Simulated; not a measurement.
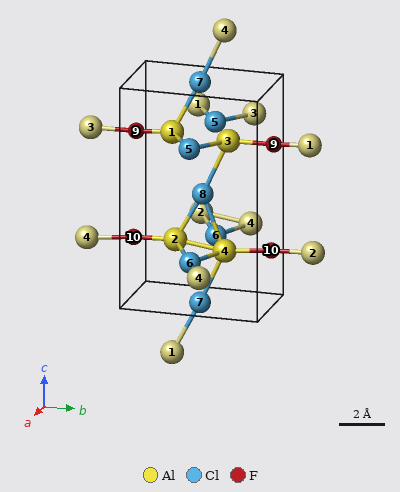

Figure 1. The starting structure (ball-and-stick view of the cell of the calculation, seen slightly off an axis; neighbours outside the cell are drawn fainter; atoms are numbered from 1 in the order of the input).

Run report: Al2Cl2F, geometry relaxation (part 1 of 2)

- system: Al2Cl2F (P1, 10 atoms in the cell)
- method: DFT PBE, scalar-relativistic, plane waves, PAW

The structure was made by a generator, so it may or may not be a known phase. The run did not end well. Figures and captions count atoms from 1; the log counts them from 0 in places.

**The program's output**
```
Engine: dft, x86_64-unknown-linux-gnu
Pseudopotentials: kind: paw
Pseudopotential: Al, paw, valence charge 3, recommended cutoff 420 eV (normal), Al.paw
Pseudopotential: Cl, paw, valence charge 7, recommended cutoff 420 eV (normal), Cl.paw
Pseudopotential: F, paw, valence charge 7, recommended cutoff 420 eV (normal), F.paw
Functional definition: PBE
  parameter kappa = 0.804
  parameter beta = 0.06672455060314922
  exchange = pbe_x(kappa = kappa, mu = beta*pi^2/3)
  correlation = pbe_c(beta = beta)
Crystal: 10 atoms, lattice volume = 321.028 Å³
Basis set: ecut = 420 eV, 6289 PW (Γ), exchange–correlation on 72×90×144 points (8 copies of the dense FFT grid, shifted against one another)
Bands: 37, of which v1, the nominal top of the filled ones, is band 27 counted from 1 (26 counted from 0)
Symmetry: 1 space group operations
Space group: P1 (ITA 1), of the structure as read, at distance tolerance 6.8e-5 Å
k-points: 20 of 32 (time reversal used)
Non-local potential: Al, projectors of the file, l = 0: 2, l = 1: 2, l = 2: 1
Non-local potential: Cl, projectors of the file, l = 0: 2, l = 1: 2, l = 2: 2
Non-local potential: F, projectors of the file, l = 0: 2, l = 1: 2, l = 2: 1
PAW form: soft (Blöchl's): semilocal exchange-correlation on the pseudo side does not see the compensation charge
PAW one-centre angular grid: Al, 110 points (default); XC on 64 Gauss nodes
PAW one-centre angular grid: Cl, 110 points (default); XC on 64 Gauss nodes
PAW one-centre angular grid: F, 110 points (default); XC on 64 Gauss nodes
Initial density: superposition of atomic densities (neutral atoms: chi_scale 0, normalization atom), corrected by the library's trained network
Initial wavefunctions: pseudopotential atomic-orbital guess
Functional: x = pbe(κ = 0.804, μ = 0.2195149727645171), c = pbe(β = 0.06672455060314922)
SCF iter   1: F=—  HF=-8088.281123 eV  |F-HF|=—  |Δ(HF+E_count)|=         —  Δρ=4.27e-3  dr2=1.01e-1  ethr=1.77e-3  ⟨swp⟩=7.3  Hψ=3473  notcnv=0
preconditioner: auto → LDOS  [metal: Δε(μ)=0.011 eV  Ē_g=9.558 eV  σ=0.200 eV  W_gap=0.03  n_scr=44 (ndim 8)  ℏωp=14.7 eV  f_vac=0.266  D(μ)=3.23/eV (n_scr^D=12)  β→1.0]
SCF iter   2: F=—  HF=-8088.262917 eV  |F-HF|=—  |Δ(HF+E_count)|=   1.82e-2  Δρ=1.68e-3  dr2=1.25e-2  ethr=1.87e-4  ⟨swp⟩=2.0  Hψ=1347  notcnv=0  defer=4
SCF iter   3: F=—  HF=-8088.262509 eV  |F-HF|=—  |Δ(HF+E_count)|=   4.08e-4  Δρ=5.35e-4  dr2=2.20e-3  ethr=2.32e-5  ⟨swp⟩=2.0  Hψ=1043  notcnv=0  defer=4
SCF iter   4: F=—  HF=-8088.262089 eV  |F-HF|=—  |Δ(HF+E_count)|=   4.19e-4  Δρ=2.50e-4  dr2=3.64e-4  ethr=4.07e-6  ⟨swp⟩=2.3  Hψ=1061  notcnv=0  defer=4
SCF iter   5: F=—  HF=-8088.262024 eV  |F-HF|=—  |Δ(HF+E_count)|=   6.51e-5  Δρ=8.52e-5  dr2=3.96e-5  ethr=6.74e-7  ⟨swp⟩=2.0  Hψ=1105  notcnv=0  defer=4
SCF iter   6: F=—  HF=-8088.261923 eV  |F-HF|=—  |Δ(HF+E_count)|=   1.01e-4  Δρ=2.58e-5  dr2=2.91e-6  ethr=7.33e-8  ⟨swp⟩=2.0  Hψ=1161  notcnv=0  defer=3
SCF iter   7: F=—  HF=-8088.261923 eV  |F-HF|=—  |Δ(HF+E_count)|=   4.47e-7  Δρ=7.99e-6  dr2=2.83e-7  ethr=5.39e-9  ⟨swp⟩=2.0  Hψ=1154  notcnv=0  defer=3
SCF iter   8: F=-8088.261923 eV  HF=-8088.261923 eV  |F-HF|=2.46e-10  |Δ(HF+E_count)|=   8.85e-8  Δρ=2.61e-6  dr2=2.62e-8  ethr=1.85e-10  ⟨swp⟩=11.8  Hψ=3584  notcnv=0
SCF 1 converged in 8 iterations: F = -8088.261923 eV  dr2 = 2.62e-8
  greatest PAW one-centre occupation: 0.937 electrons in one spin orbital (limit 2), on the F atom at site 8 (counted from 0), in its partial waves of l = 0
relax step   1: F+E_penalty+E_count = -8088.26192265 eV  Δ(F+E_penalty+E_count) = +0.000e0 eV  max|allowed force component| = 3.075e0 eV/Å  Δτ_max = 0.0000 Å  P = +1.521 GPa  Ω = 321.028 Å³  (8 SCF iters, dr2 threshold 1.00e-7 eV, accepted)
Crystal: 10 atoms, lattice volume = 339.406 Å³
Basis set: ecut = 420 eV, 6675 PW (Γ), exchange–correlation on 72×90×144 points (8 copies of the dense FFT grid, shifted against one another)
Initial density: handed on by an earlier stage of this run
Initial wavefunctions: those handed on with the density
iter 1 solved again at ethr=4.40e-4 eV; its pass at ethr=3.10e-3 eV (dr2=2.38e-1 eV) is discarded
SCF iter   1: F=—  HF=-8088.901504 eV  |F-HF|=—  |Δ(HF+E_count)|=         —  Δρ=8.12e-3  dr2=2.38e-1  ethr=4.40e-4  ⟨swp⟩=1.0  Hψ=4160  notcnv=0
preconditioner: auto → LDOS  [metal: Δε(μ)=0.074 eV  Ē_g=9.481 eV  σ=0.200 eV  W_gap=0.20  n_scr=46 (ndim 8)  ℏωp=14.3 eV  f_vac=0.288  D(μ)=3.30/eV (n_scr^D=12)  β→1.0]
SCF iter   2: F=—  HF=-8088.862303 eV  |F-HF|=—  |Δ(HF+E_count)|=   3.92e-2  Δρ=2.66e-3  dr2=3.44e-2  ethr=4.40e-4  ⟨swp⟩=2.0  Hψ=1166  notcnv=0
SCF iter   3: F=—  HF=-8088.855501 eV  |F-HF|=—  |Δ(HF+E_count)|=   6.80e-3  Δρ=9.66e-4  dr2=7.44e-3  ethr=6.36e-5  ⟨swp⟩=2.0  Hψ=1202  notcnv=0
SCF iter   4: F=—  HF=-8088.854073 eV  |F-HF|=—  |Δ(HF+E_count)|=   1.43e-3  Δρ=4.53e-4  dr2=1.32e-3  ethr=1.38e-5  ⟨swp⟩=2.0  Hψ=1042  notcnv=0
SCF iter   5: F=—  HF=-8088.853761 eV  |F-HF|=—  |Δ(HF+E_count)|=   3.12e-4  Δρ=1.50e-4  dr2=1.48e-4  ethr=2.44e-6  ⟨swp⟩=2.0  Hψ=1114  notcnv=0
SCF iter   6: F=—  HF=-8088.853774 eV  |F-HF|=—  |Δ(HF+E_count)|=   1.34e-5  Δρ=3.26e-5  dr2=6.39e-6  ethr=2.74e-7  ⟨swp⟩=2.0  Hψ=1136  notcnv=0  defer=1
SCF iter   7: F=-8088.853774 eV  HF=-8088.853774 eV  |F-HF|=4.30e-8  |Δ(HF+E_count)|=   2.09e-7  Δρ=1.10e-5  dr2=5.48e-7  ethr=1.85e-9  ⟨swp⟩=10.8  Hψ=3870  notcnv=0
SCF 2 converged in 7 iterations: F = -8088.853774 eV  dr2 = 5.48e-7
  greatest PAW one-centre occupation: 0.936 electrons in one spin orbital (limit 2), on the F atom at site 8 (counted from 0), in its partial waves of l = 0
relax step   2: F+E_penalty+E_count = -8088.85377386 eV  Δ(F+E_penalty+E_count) = -5.919e-1 eV  max|allowed force component| = 1.899e0 eV/Å  Δτ_max = 0.1836 Å  P = +0.128 GPa  Ω = 339.406 Å³  energy of the carried Pulay correction = -8.878e-3 eV  (7 SCF iters, dr2 threshold 1.00e-6 eV, accepted)
[... from here on the SCF iterations and repeated set-up lines of each step are left out, up to the last step ...]
SCF 3 converged in 8 iterations: F = -8089.531262 eV  dr2 = 1.36e-7
relax step   3: F+E_penalty+E_count = -8089.53126165 eV  Δ(F+E_penalty+E_count) = -6.775e-1 eV  max|allowed force component| = 6.182e-1 eV/Å  Δτ_max = 0.1948 Å  P = -0.431 GPa  Ω = 350.391 Å³  energy of the carried Pulay correction = -1.395e-2 eV  (8 SCF iters, dr2 threshold 1.00e-6 eV, accepted)
SCF 4 converged in 8 iterations: F = -8089.993993 eV  dr2 = 1.00e-7
relax step   4: F+E_penalty+E_count = -8089.99399289 eV  Δ(F+E_penalty+E_count) = -4.627e-1 eV  max|allowed force component| = 9.089e-1 eV/Å  Δτ_max = 0.1949 Å  P = -0.076 GPa  Ω = 350.501 Å³  energy of the carried Pulay correction = -1.400e-2 eV  (8 SCF iters, dr2 threshold 1.00e-6 eV, accepted)
SCF 5 converged in 8 iterations: F = -8090.390435 eV  dr2 = 4.52e-7
relax step   5: F+E_penalty+E_count = -8090.39043502 eV  Δ(F+E_penalty+E_count) = -3.964e-1 eV  max|allowed force component| = 5.338e-1 eV/Å  Δτ_max = 0.2000 Å  P = -0.251 GPa  Ω = 352.094 Å³  energy of the carried Pulay correction = -1.472e-2 eV  (8 SCF iters, dr2 threshold 1.00e-6 eV, accepted)
SCF 6 converged in 9 iterations: F = -8090.774451 eV  dr2 = 1.13e-7
relax step   6: F+E_penalty+E_count = -8090.77445074 eV  Δ(F+E_penalty+E_count) = -3.840e-1 eV  max|allowed force component| = 4.362e-1 eV/Å  Δτ_max = 0.1925 Å  P = -0.184 GPa  Ω = 351.584 Å³  energy of the carried Pulay correction = -1.449e-2 eV  (9 SCF iters, dr2 threshold 1.00e-6 eV, accepted)
SCF 7 converged in 8 iterations: F = -8091.090083 eV  dr2 = 9.17e-7
relax step   7: F+E_penalty+E_count = -8091.09008283 eV  Δ(F+E_penalty+E_count) = -3.156e-1 eV  max|allowed force component| = 4.864e-1 eV/Å  Δτ_max = 0.1950 Å  P = -0.437 GPa  Ω = 351.127 Å³  energy of the carried Pulay correction = -1.429e-2 eV  (8 SCF iters, dr2 threshold 1.00e-6 eV, accepted)
SCF 8 converged in 9 iterations: F = -8091.345656 eV  dr2 = 2.64e-7
relax step   8: F+E_penalty+E_count = -8091.34565628 eV  Δ(F+E_penalty+E_count) = -2.556e-1 eV  max|allowed force component| = 4.473e-1 eV/Å  Δτ_max = 0.1929 Å  P = -1.039 GPa  Ω = 348.338 Å³  energy of the carried Pulay correction = -1.302e-2 eV  (9 SCF iters, dr2 threshold 1.00e-6 eV, accepted)
SCF 9 converged in 8 iterations: F = -8091.570291 eV  dr2 = 5.15e-7
relax step   9: F+E_penalty+E_count = -8091.57029103 eV  Δ(F+E_penalty+E_count) = -2.246e-1 eV  max|allowed force component| = 3.172e-1 eV/Å  Δτ_max = 0.1991 Å  P = -0.884 GPa  Ω = 341.858 Å³  energy of the carried Pulay correction = -1.003e-2 eV  (8 SCF iters, dr2 threshold 1.00e-6 eV, accepted)
SCF 10 converged in 8 iterations: F = -8091.795129 eV  dr2 = 3.15e-7
relax step  10: F+E_penalty+E_count = -8091.79512910 eV  Δ(F+E_penalty+E_count) = -2.248e-1 eV  max|allowed force component| = 3.076e-1 eV/Å  Δτ_max = 0.1954 Å  P = -0.455 GPa  Ω = 334.080 Å³  energy of the carried Pulay correction = -6.356e-3 eV  (8 SCF iters, dr2 threshold 1.00e-6 eV, accepted)
SCF 11 converged in 8 iterations: F = -8091.999329 eV  dr2 = 9.53e-7
relax step  11: F+E_penalty+E_count = -8091.99932918 eV  Δ(F+E_penalty+E_count) = -2.042e-1 eV  max|allowed force component| = 1.838e-1 eV/Å  Δτ_max = 0.1921 Å  P = -0.058 GPa  Ω = 326.358 Å³  energy of the carried Pulay correction = -2.627e-3 eV  (8 SCF iters, dr2 threshold 1.00e-6 eV, accepted)
SCF 12 converged in 8 iterations: F = -8092.135997 eV  dr2 = 7.52e-7
relax step  12: F+E_penalty+E_count = -8092.13599710 eV  Δ(F+E_penalty+E_count) = -1.367e-1 eV  max|allowed force component| = 2.355e-1 eV/Å  Δτ_max = 0.1952 Å  P = +0.166 GPa  Ω = 323.306 Å³  energy of the carried Pulay correction = -1.128e-3 eV  (8 SCF iters, dr2 threshold 1.00e-6 eV, accepted)
SCF 13 converged in 7 iterations: F = -8092.211041 eV  dr2 = 4.37e-7
relax step  13: F+E_penalty+E_count = -8092.21104142 eV  Δ(F+E_penalty+E_count) = -7.504e-2 eV  max|allowed force component| = 1.732e-1 eV/Å  Δτ_max = 0.1957 Å  P = -0.066 GPa  Ω = 324.334 Å³  energy of the carried Pulay correction = -1.634e-3 eV  (7 SCF iters, dr2 threshold 1.00e-6 eV, accepted)
SCF 14 converged in 7 iterations: F = -8092.248933 eV  dr2 = 6.58e-7
relax step  14: F+E_penalty+E_count = -8092.24893313 eV  Δ(F+E_penalty+E_count) = -3.789e-2 eV  max|allowed force component| = 1.960e-1 eV/Å  Δτ_max = 0.1942 Å  P = -0.097 GPa  Ω = 325.031 Å³  energy of the carried Pulay correction = -1.977e-3 eV  (7 SCF iters, dr2 threshold 1.00e-6 eV, accepted)
SCF 15 converged in 8 iterations: F = -8092.274772 eV  dr2 = 1.15e-7
relax step  15: F+E_penalty+E_count = -8092.27477208 eV  Δ(F+E_penalty+E_count) = -2.584e-2 eV  max|allowed force component| = 1.284e-1 eV/Å  Δτ_max = 0.1947 Å  P = -0.099 GPa  Ω = 324.476 Å³  energy of the carried Pulay correction = -1.704e-3 eV  (8 SCF iters, dr2 threshold 1.00e-6 eV, accepted)
SCF 16 converged in 8 iterations: F = -8092.268346 eV  dr2 = 1.45e-7
relax step  16: F+E_penalty+E_count = -8092.26834568 eV  Δ(F+E_penalty+E_count) = +6.426e-3 eV  max|allowed force component| = 4.227e-1 eV/Å  Δτ_max = 0.1937 Å  P = -0.336 GPa  Ω = 320.085 Å³  energy of the carried Pulay correction = +4.691e-4 eV  (8 SCF iters, dr2 threshold 1.00e-6 eV, rejected (line search))
SCF 17 converged in 10 iterations: F = -8092.289460 eV  dr2 = 9.63e-10
relax step  17: F+E_penalty+E_count = -8092.28946050 eV  Δ(F+E_penalty+E_count) = -1.469e-2 eV  max|allowed force component| = 1.584e-1 eV/Å  Δτ_max = 0.0946 Å  P = +0.077 GPa  Ω = 321.911 Å³  energy of the carried Pulay correction = -4.383e-4 eV  (10 SCF iters, accepted)
SCF 18 converged in 7 iterations: F = -8092.300851 eV  dr2 = 3.80e-7
relax step  18: F+E_penalty+E_count = -8092.30085054 eV  Δ(F+E_penalty+E_count) = -1.139e-2 eV  max|allowed force component| = 1.407e-1 eV/Å  Δτ_max = 0.0996 Å  P = -0.061 GPa  Ω = 319.656 Å³  energy of the carried Pulay correction = +6.831e-4 eV  (7 SCF iters, dr2 threshold 1.00e-6 eV, accepted)
SCF 19 converged in 7 iterations: F = -8092.313264 eV  dr2 = 7.54e-7
relax step  19: F+E_penalty+E_count = -8092.31326432 eV  Δ(F+E_penalty+E_count) = -1.241e-2 eV  max|allowed force component| = 1.286e-1 eV/Å  Δτ_max = 0.1462 Å  P = -0.127 GPa  Ω = 317.600 Å³  energy of the carried Pulay correction = +1.712e-3 eV  (7 SCF iters, dr2 threshold 1.00e-6 eV, accepted)
SCF 20 converged in 8 iterations: F = -8092.329621 eV  dr2 = 1.42e-7
relax step  20: F+E_penalty+E_count = -8092.32962077 eV  Δ(F+E_penalty+E_count) = -1.636e-2 eV  max|allowed force component| = 8.679e-2 eV/Å  Δτ_max = 0.1956 Å  P = -0.066 GPa  Ω = 314.128 Å³  energy of the carried Pulay correction = +3.466e-3 eV  (8 SCF iters, dr2 threshold 1.00e-6 eV, accepted)
SCF 21 converged in 8 iterations: F = -8092.347088 eV  dr2 = 1.17e-7
relax step  21: F+E_penalty+E_count = -8092.34708755 eV  Δ(F+E_penalty+E_count) = -1.747e-2 eV  max|allowed force component| = 1.337e-1 eV/Å  Δτ_max = 0.1937 Å  P = -0.147 GPa  Ω = 311.798 Å³  energy of the carried Pulay correction = +4.653e-3 eV  (8 SCF iters, dr2 threshold 4.71e-7 eV, accepted)
SCF 22 converged in 8 iterations: F = -8092.367476 eV  dr2 = 1.51e-7
relax step  22: F+E_penalty+E_count = -8092.36747612 eV  Δ(F+E_penalty+E_count) = -2.039e-2 eV  max|allowed force component| = 1.837e-1 eV/Å  Δτ_max = 0.1973 Å  P = -0.147 GPa  Ω = 308.573 Å³  energy of the carried Pulay correction = +6.311e-3 eV  (8 SCF iters, dr2 threshold 1.00e-6 eV, accepted)
Crystal: 10 atoms, lattice volume = 305.070 Å³
Basis set: ecut = 420 eV, 5967 PW (Γ), exchange–correlation on 72×90×144 points (8 copies of the dense FFT grid, shifted against one another)
iter 1 solved again at ethr=3.94e-4 eV; its pass at ethr=3.10e-3 eV (dr2=2.13e-1 eV) is discarded
SCF iter   1: F=—  HF=-8092.424766 eV  |F-HF|=—  |Δ(HF+E_count)|=         —  Δρ=8.10e-3  dr2=2.13e-1  ethr=3.94e-4  ⟨swp⟩=1.0  Hψ=4368  notcnv=0
preconditioner: auto → Resta (q_TF=auto, 2.044 Å⁻¹)  ε∞=3.6  [insulator: Δε(μ)=0.883 eV  Ē_g=8.477 eV  σ=0.200 eV  W_gap=1.00  n_scr=46 (ndim 8)  ℏωp=13.8 eV  f_vac=0.150  D(μ)=0.01/eV (n_scr^D=0)  ε∞_Penn≈3.6]
SCF iter   2: F=—  HF=-8092.387396 eV  |F-HF|=—  |Δ(HF+E_count)|=   3.74e-2  Δρ=3.78e-3  dr2=3.14e-2  ethr=3.94e-4  ⟨swp⟩=2.0  Hψ=861  notcnv=0
SCF iter   3: F=—  HF=-8092.384695 eV  |F-HF|=—  |Δ(HF+E_count)|=   2.70e-3  Δρ=1.30e-3  dr2=3.34e-3  ethr=5.81e-5  ⟨swp⟩=2.0  Hψ=1258  notcnv=0
SCF iter   4: F=—  HF=-8092.384557 eV  |F-HF|=—  |Δ(HF+E_count)|=   1.38e-4  Δρ=4.71e-4  dr2=5.84e-4  ethr=6.18e-6  ⟨swp⟩=2.0  Hψ=1247  notcnv=0
SCF iter   5: F=—  HF=-8092.384755 eV  |F-HF|=—  |Δ(HF+E_count)|=   1.97e-4  Δρ=1.08e-4  dr2=5.27e-5  ethr=1.08e-6  ⟨swp⟩=2.0  Hψ=1189  notcnv=0
SCF iter   6: F=—  HF=-8092.384788 eV  |F-HF|=—  |Δ(HF+E_count)|=   3.32e-5  Δρ=3.72e-5  dr2=5.36e-6  ethr=9.76e-8  ⟨swp⟩=2.0  Hψ=1069  notcnv=0
SCF iter   7: F=-8092.384794 eV  HF=-8092.384794 eV  |F-HF|=1.97e-7  |Δ(HF+E_count)|=   6.26e-6  Δρ=1.63e-5  dr2=6.62e-7  ethr=1.85e-9  ⟨swp⟩=13.2  Hψ=4462  notcnv=0
SCF 23 converged in 7 iterations: F = -8092.384794 eV  dr2 = 6.62e-7
relax step  23: F+E_penalty+E_count = -8092.38479429 eV  Δ(F+E_penalty+E_count) = -1.732e-2 eV  max|allowed force component| = 1.714e-1 eV/Å  Δτ_max = 0.1973 Å  P = -0.078 GPa  Ω = 305.070 Å³  energy of the carried Pulay correction = +8.131e-3 eV  (7 SCF iters, dr2 threshold 1.00e-6 eV, accepted)
```

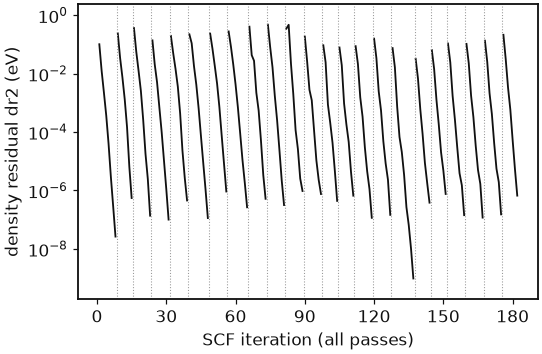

Figure 2. Convergence of the self-consistent field: density residual dr2 against the SCF iteration. The dotted lines part the SCF passes of the relaxation: geometry steps, rejected trials and re-solves on a re-selected basis. The 23 passes take 7 to 10 iterations each, 182 in all.

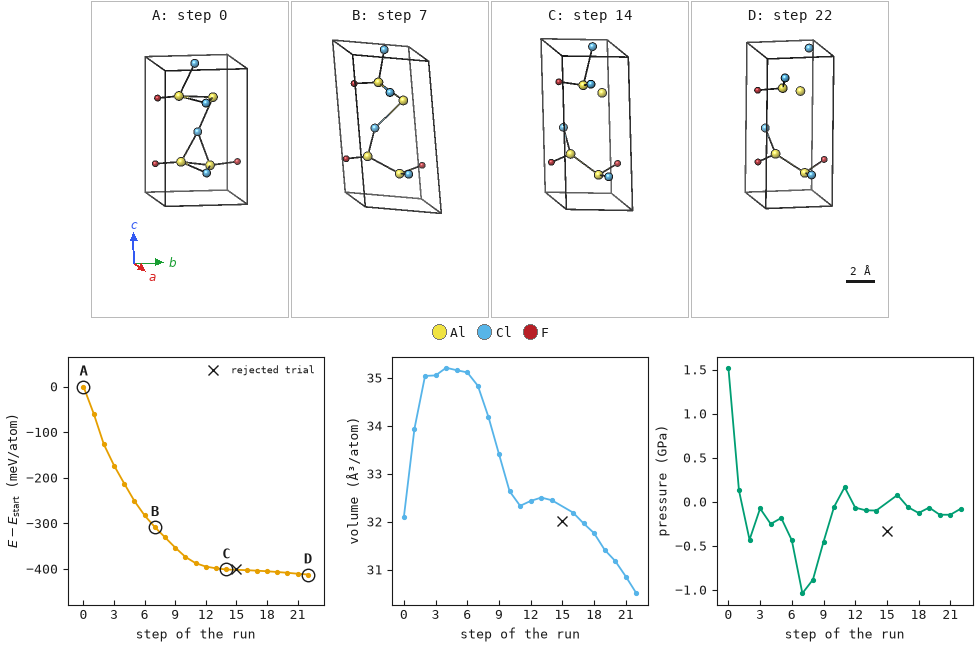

Figure 3. Frames of the relaxation (ball-and-stick view of the cell of the calculation, seen slightly off an axis) above the curves, on which the letters mark them (the first geometry is step 0 here and step 1 in the log).

The PBE cell relaxation behind this (10 atoms in its input) was stopped at its time limit after 9.7 min of wall time on one thread of Intel Xeon at 2.7 GHz, with a peak memory of 0.57 GiB. The command was `dft run input.yaml --threads 1 --pin off --max-ram 2560MiB --backend cpu --events-out ev --progress --plain --runs-dir out`. The host was shared, so the time is rough. The program was a development build.
